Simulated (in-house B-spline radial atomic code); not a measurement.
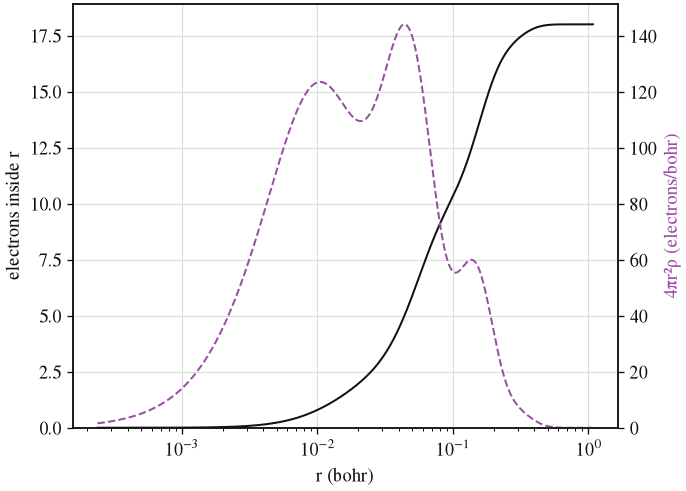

The polonium ion Po⁶⁶⁺ in the configuration [Ne] 3s1 3p6 4p1 (open shells shared over both j by 2j + 1). Computed with an in-house B-spline radial code: Dirac-Hartree-Fock, average of configuration, Fermi nucleus, basis-set limit.

```
Z = 84
electrons = 18.0
configuration = [Ne] 3s1 3p6 4p1
hamiltonian = dirac
method = hf
spin_polarised = False
nucleus = fermi
rms_radius = 5.5628
mass_number = 209
atomic_mass = 208.982430361
speed_of_light = 137.035999084
```

The plot shows the number of electrons inside radius r (solid) and the radial density 4πr²ρ (dashed).

Question: What does the plot show?

Answer: The count levels off at 18 electrons. Half of them lie within 0.0789 bohr, 90 % within 0.220 bohr and 99 % within 0.397 bohr. The radial density has minima at 0.021 and 0.10 bohr, where the count stands at 2.1 and 10.6; these part the shells that the density resolves.

Run time: the run behind this took 0.28 s of wall time on one thread (processor not recorded).
